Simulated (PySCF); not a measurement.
# PrH4O2 (+4): ligand-field states

What do calculations give for the ligand-field states of PrH4O2 (+4)?

Programs: PySCF 2.14.0, with routines of our own; each step states its level. All values are computed. Atoms count from 0.

## 1. The starting structure

7 atoms, charge 4, states of the metal's open shell are computed; geometry from: model geometry, bond lengths from ionic radii.

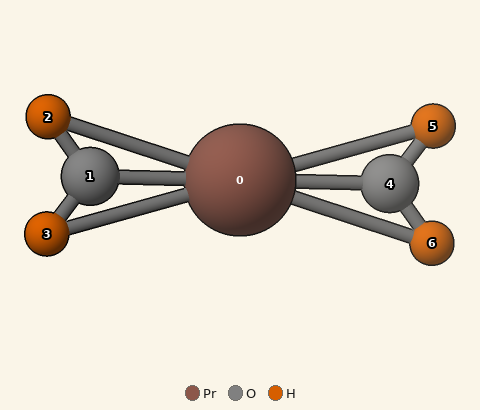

The starting geometry (praseodymium brown, oxygen grey, hydrogen orange); sticks join atoms by distance alone.

## 2. Ligand-field states: state-averaged CASSCF

The job: settings as JSON, then the geometry in Å.

```
{"job": {"kind": "lf", "basis": {"metal": "x2c-TZVPall", "ligand": "x2c-SVPall"}, "nevpt": true}, "charge": 4, "metal": "Pr", "open_shell": "f1"}
Pr     0.000000     0.000000     0.000000
O      0.000000     0.000000     2.010000
H      0.775000     0.000000     2.585000
H     -0.775000     0.000000     2.585000
O      0.000000     0.000000    -2.010000
H      0.775000     0.000000    -2.585000
H     -0.775000     0.000000    -2.585000
```

With the program's defaults for keys left out, this is: state-averaged CASSCF of the metal f shell, SC-NEVPT2 on the averaged canonical orbitals, state-interaction spin-orbit coupling.

Command:

```
> OMP_NUM_THREADS=1 python lf_run.py task.json out
```

The driver reads the jobs from task.json and runs them one after another.

Log:

```text
basis functions 152, electrons 75, active (1e, 7o)
stage 1: DIIS on the effective Fock matrix, level shift 0.30
cycle   1  E = -9374.9450253115  dE = -9.375e+03  max|g| = 4.698e+00
cycle   2  E = -9380.6950103043  dE = -5.750e+00  max|g| = 2.024e+00
cycle   3  E = -9382.7197049155  dE = -2.025e+00  max|g| = 1.177e+00
cycle   4  E = -9381.2746423689  dE =  1.445e+00  max|g| = 2.789e+00
cycle   5  E = -9380.8242518100  dE =  4.504e-01  max|g| = 3.814e+00
cycle   6  E = -9380.2359808419  dE =  5.883e-01  max|g| = 4.161e+00
cycle   7  E = -9380.6537747322  dE = -4.178e-01  max|g| = 3.708e+00
cycle   8  E = -9381.5230520589  dE = -8.693e-01  max|g| = 2.915e+00
cycle   9  E = -9383.1360188442  dE = -1.613e+00  max|g| = 7.980e-01
cycle  10  E = -9383.2664697229  dE = -1.305e-01  max|g| = 2.009e-01
cycle  11  E = -9383.1722653796  dE =  9.420e-02  max|g| = 3.076e-01
cycle  12  E = -9383.2147359731  dE = -4.247e-02  max|g| = 2.734e-01
cycle  13  E = -9383.3109021720  dE = -9.617e-02  max|g| = 1.019e-01
cycle  14  E = -9383.2183611134  dE =  9.254e-02  max|g| = 5.130e-01
cycle  15  E = -9382.8871376503  dE =  3.312e-01  max|g| = 1.362e+00
stage 2: quasi-Newton rotations from the point of smallest gradient
cycle  17  E = -9383.3201679295  dE = -9.266e-03  max|g| = 6.112e-02
cycle  18  E = -9383.3220240008  dE = -1.856e-03  max|g| = 2.168e-02
cycle  19  E = -9383.3222464850  dE = -2.225e-04  max|g| = 5.235e-03
cycle  20  E = -9383.3222759223  dE = -2.944e-05  max|g| = 2.576e-03
cycle  21  E = -9383.3222821972  dE = -6.275e-06  max|g| = 8.301e-04
cycle  22  E = -9383.3222830486  dE = -8.514e-07  max|g| = 3.020e-04
cycle  23  E = -9383.3222831504  dE = -1.018e-07  max|g| = 9.102e-05
cycle  24  E = -9383.3222831600  dE = -9.590e-09  max|g| = 2.690e-05
cycle  25  E = -9383.3222831607  dE = -7.767e-10  max|g| = 7.014e-06
converged average energy = -9383.3222831607

 mult deg   label        CASSCF/cm-1   NEVPT2/cm-1
   2   2   2F                  0.5           0.5
   2   2   2F                191.3         218.6
   2   1   2B3u             1753.6        1615.9
   2   1   2B2u             3703.8        4389.3
   2   1   2B1u             8306.9       10034.0

spin-orbit levels / cm-1
      0.00  x2  2F 0.87 2F 0.13
    589.08  x2  2F 0.88 2B3u 0.10
   3044.14  x2  2F 1.00
   3229.23  x2  2F 0.87 2F 0.13
   3327.01  x2  2B3u 0.81 2B2u 0.09 2F 0.08
   6301.39  x2  2B2u 0.86 2B3u 0.07 2F 0.05
  12072.74  x2  2B1u 0.96 2B2u 0.03
```

Run time: 36 s. Hardware: 1 thread of Arm Neoverse N1, shared host; peak memory 0.38 GiB.

From this job:

```csv
quantity,value
spin-orbit constant ζ,877 cm⁻¹
```

Powder susceptibility:

```csv
T (K),χT (cm³ K/mol),μ(eff)
2,0.566,2.13
5,0.567,2.13
10,0.570,2.13
20,0.576,2.15
30,0.581,2.15
50,0.592,2.17
75,0.605,2.20
100,0.619,2.22
150,0.644,2.27
200,0.665,2.31
250,0.680,2.33
300,0.691,2.35
```

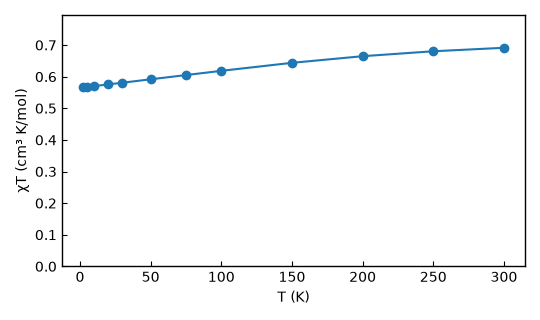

χT against temperature.

## 3. Ligand-field states: state-averaged CASSCF (basis ANO-RCC-VDZP)

Settings changed since step 2:

```diff
@@ -1,2 +1,2 @@
-{"job": {"kind": "lf", "basis": {"metal": "x2c-TZVPall", "ligand": "x2c-SVPall"}, "nevpt": true}, "charge": 4, "metal": "Pr", "open_shell": "f1"}
+{"job": {"kind": "lf", "basis": "ANO-RCC-VDZP", "nevpt": true}, "charge": 4, "metal": "Pr", "open_shell": "f1"}
 Pr     0.000000     0.000000     0.000000
```

With the program's defaults for keys left out, this is: state-averaged CASSCF of the metal f shell, SC-NEVPT2 on the averaged canonical orbitals, state-interaction spin-orbit coupling.

Log:

```text
basis functions 116, electrons 75, active (1e, 7o)
stage 1: DIIS on the effective Fock matrix, level shift 0.30
cycle   1  E = -9379.0992172944  dE = -9.379e+03  max|g| = 3.116e+00
cycle   2  E = -9382.7536265234  dE = -3.654e+00  max|g| = 9.364e-01
cycle   3  E = -9382.9353135868  dE = -1.817e-01  max|g| = 5.610e-01
cycle   4  E = -9382.1149831026  dE =  8.203e-01  max|g| = 2.119e+00
cycle   5  E = -9379.1943582384  dE =  2.921e+00  max|g| = 4.295e+00
cycle   6  E = -9378.3030977764  dE =  8.913e-01  max|g| = 5.223e+00
cycle   7  E = -9378.3902480323  dE = -8.715e-02  max|g| = 5.287e+00
cycle   8  E = -9378.6708927216  dE = -2.806e-01  max|g| = 5.161e+00
cycle   9  E = -9378.6110241165  dE =  5.987e-02  max|g| = 5.259e+00
cycle  10  E = -9378.6585406030  dE = -4.752e-02  max|g| = 5.203e+00
cycle  11  E = -9378.6226483038  dE =  3.589e-02  max|g| = 5.206e+00
cycle  12  E = -9378.4521408960  dE =  1.705e-01  max|g| = 5.255e+00
cycle  13  E = -9378.8917373976  dE = -4.396e-01  max|g| = 5.072e+00
cycle  14  E = -9375.0281603890  dE =  3.864e+00  max|g| = 5.986e+00
cycle  15  E = -9375.0281476930  dE =  1.270e-05  max|g| = 2.834e+00
cycle  16  E = -9376.2887823146  dE = -1.261e+00  max|g| = 3.017e+00
cycle  17  E = -9377.8711172014  dE = -1.582e+00  max|g| = 1.585e+00
cycle  18  E = -9378.4592588237  dE = -5.881e-01  max|g| = 1.390e+00
cycle  19  E = -9379.1623137243  dE = -7.031e-01  max|g| = 7.451e-01
stage 2: quasi-Newton rotations from the point of smallest gradient
cycle  21  E = -9383.1067286626  dE = -1.714e-01  max|g| = 2.391e-01
cycle  22  E = -9383.1476616949  dE = -4.093e-02  max|g| = 1.617e-01
cycle  23  E = -9383.1635093837  dE = -1.585e-02  max|g| = 5.057e-02
cycle  24  E = -9383.1657396958  dE = -2.230e-03  max|g| = 2.080e-02
cycle  25  E = -9383.1661641486  dE = -4.245e-04  max|g| = 1.149e-02
cycle  26  E = -9383.1662501456  dE = -8.600e-05  max|g| = 4.875e-03
cycle  27  E = -9383.1662632571  dE = -1.311e-05  max|g| = 2.791e-03
cycle  28  E = -9383.1662666223  dE = -3.365e-06  max|g| = 1.153e-03
cycle  29  E = -9383.1662672382  dE = -6.160e-07  max|g| = 3.455e-04
cycle  30  E = -9383.1662673285  dE = -9.030e-08  max|g| = 2.298e-04
cycle  31  E = -9383.1662673432  dE = -1.466e-08  max|g| = 6.230e-05
cycle  32  E = -9383.1662673458  dE = -2.638e-09  max|g| = 3.270e-05
cycle  33  E = -9383.1662673462  dE = -3.529e-10  max|g| = 1.541e-05
cycle  34  E = -9383.1662673463  dE = -8.004e-11  max|g| = 3.883e-06
converged average energy = -9383.1662673463

 mult deg   label        CASSCF/cm-1   NEVPT2/cm-1
   2   2   2F                  0.7           0.7
   2   1   2B1u               34.8          64.7
   2   1   2Au                40.4          74.5
   2   1   2B3u             1495.9        1229.2
   2   1   2B2u             3441.6        4170.5
   2   1   2B1u             8098.0       10098.5

spin-orbit levels / cm-1
      0.00  x2  2F 0.86 2B1u 0.07 2Au 0.06
    424.59  x2  2Au 0.44 2B1u 0.43 2B3u 0.12
   2971.55  x2  2B3u 0.73 2F 0.09 2B2u 0.07
   3030.72  x2  2F 0.91 2B3u 0.08
   3082.92  x2  2B1u 0.45 2Au 0.41 2F 0.14
   6073.62  x2  2B2u 0.87 2B3u 0.06
  12121.73  x2  2B1u 0.96
```

Run time: 44 s. Hardware: 1 thread of Arm Neoverse N1, shared host; peak memory 0.34 GiB.

From this job:

```csv
quantity,value
spin-orbit constant ζ,871 cm⁻¹
```

Powder susceptibility:

```csv
T (K),χT (cm³ K/mol),μ(eff)
2,0.572,2.14
20,0.585,2.16
100,0.641,2.26
300,0.701,2.37
```

## 4. Ligand-field states: state-averaged CASSCF (squeeze 0.6)

The job: settings as JSON, then the geometry in Å.

```
{"job": {"kind": "lf", "basis": {"metal": "x2c-TZVPall", "ligand": "x2c-SVPall"}, "nevpt": true, "max_cycle": 92}, "charge": 4, "metal": "Pr", "open_shell": "f1"}
Pr     0.000000     0.000000     0.000000
O      0.000000     0.000000     1.206000
H      0.775000     0.000000     2.585000
H     -0.775000     0.000000     2.585000
O      0.000000     0.000000    -2.010000
H      0.775000     0.000000    -2.585000
H     -0.775000     0.000000    -2.585000
```

Level: state-averaged CASSCF of the metal f shell, SC-NEVPT2 on the averaged canonical orbitals, state-interaction spin-orbit coupling.

Log:

```text
basis functions 152, electrons 75, active (1e, 7o)
stage 1: DIIS on the effective Fock matrix, level shift 0.30
cycle   1  E = -9372.0669059770  dE = -9.372e+03  max|g| = 5.059e+00
cycle   2  E = -9377.5060445636  dE = -5.439e+00  max|g| = 2.804e+00
cycle   3  E = -9378.6360300843  dE = -1.130e+00  max|g| = 3.433e+00
cycle   4  E = -9381.9539782424  dE = -3.318e+00  max|g| = 5.246e-01
cycle   5  E = -9382.1708198760  dE = -2.168e-01  max|g| = 2.528e-01
cycle   6  E = -9382.2027707553  dE = -3.195e-02  max|g| = 2.051e-01
cycle   7  E = -9382.1908897128  dE =  1.188e-02  max|g| = 3.628e-01
cycle   8  E = -9382.1890749154  dE =  1.815e-03  max|g| = 3.942e-01
cycle   9  E = -9382.1802640783  dE =  8.811e-03  max|g| = 4.170e-01
cycle  10  E = -9382.1873685526  dE = -7.104e-03  max|g| = 3.080e-01
cycle  11  E = -9382.1996286458  dE = -1.226e-02  max|g| = 2.482e-01
cycle  12  E = -9382.2166525878  dE = -1.702e-02  max|g| = 1.993e-01
cycle  13  E = -9382.2323408986  dE = -1.569e-02  max|g| = 1.265e-01
cycle  14  E = -9382.2401543827  dE = -7.813e-03  max|g| = 7.673e-02
cycle  15  E = -9382.2431018905  dE = -2.948e-03  max|g| = 4.183e-02
stage 2: quasi-Newton rotations from the point of smallest gradient
cycle  17  E = -9382.2439101796  dE = -8.083e-04  max|g| = 3.636e-02
cycle  18  E = -9382.2449120266  dE = -1.002e-03  max|g| = 6.072e-03
cycle  19  E = -9382.2450916353  dE = -1.796e-04  max|g| = 3.427e-03
cycle  20  E = -9382.2452240646  dE = -1.324e-04  max|g| = 3.693e-03
cycle  21  E = -9382.2452907815  dE = -6.672e-05  max|g| = 3.225e-03
cycle  22  E = -9382.2453313889  dE = -4.061e-05  max|g| = 2.649e-03
cycle  23  E = -9382.2453430756  dE = -1.169e-05  max|g| = 1.616e-03
cycle  24  E = -9382.2453474795  dE = -4.404e-06  max|g| = 8.855e-04
cycle  25  E = -9382.2453495918  dE = -2.112e-06  max|g| = 8.154e-04
cycle  26  E = -9382.2453503193  dE = -7.275e-07  max|g| = 3.815e-04
cycle  27  E = -9382.2453504748  dE = -1.555e-07  max|g| = 1.021e-04
cycle  28  E = -9382.2453504978  dE = -2.296e-08  max|g| = 3.699e-05
cycle  29  E = -9382.2453505006  dE = -2.823e-09  max|g| = 1.727e-05
cycle  30  E = -9382.2453505011  dE = -4.766e-10  max|g| = 8.761e-06
converged average energy = -9382.2453505011

 mult deg   label        CASSCF/cm-1   NEVPT2/cm-1
   2   1   2A1                 0.0           0.0
   2   1   2A1            -12177.3       31937.5
   2   1   2A2            -12151.2       32063.7
   2   1   2B1             -2572.0       37745.6
   2   2   2F              -6057.5       38560.4
   2   1   2B2              1854.2       46074.5

spin-orbit levels / cm-1
      0.00  x2  2A1 1.00
  31123.84  x2  2A1 0.53 2A2 0.45
  32592.02  x2  2A2 0.52 2A1 0.44 2F 0.04
  37573.66  x2  2F 0.96
  37820.17  x2  2B1 0.98
  39753.53  x2  2F 1.00
  46157.76  x2  2B2 0.99
```

Run time: 26 s. Hardware: 1 thread of Arm Neoverse N1, shared host; peak memory 0.4 GiB.

A normal end doesn't make this result sound: one atom of the first bond was moved so that the bond is 0.6 times as long.

## 5. The runs side by side

From the NEVPT2 states (cm⁻¹; the spread is that of the fitted one-electron ligand-field levels):

```csv
step,setting,ground state,next state,orbital spread,ζ,"μ(eff), 300 K"
2,as given,2F,2F at 218,10034,877,2.35
3,basis ANO-RCC-VDZP,2F,2B1u at 64,10098,871,2.37
```

## 6. Summary of results

| quantity | value |
| --- | --- |
| spin-orbit constant ζ (step 2, state-averaged CASSCF) | 877 cm⁻¹ |
| ground multiplicity, μ(eff) at 300 K (step 2, 2 donors at 2.01 Å) | 2, 2.35 μB |
| ground multiplicity, μ(eff) at 300 K (step 3, 2 donors at 2.01 Å) | 2, 2.37 μB |
| runs | 0 failed, 1 ended on unsound input |

In step 2, χT goes from 0.57 at 2 K to 0.69 cm³ K/mol at 300 K, as higher levels fill or mix in.
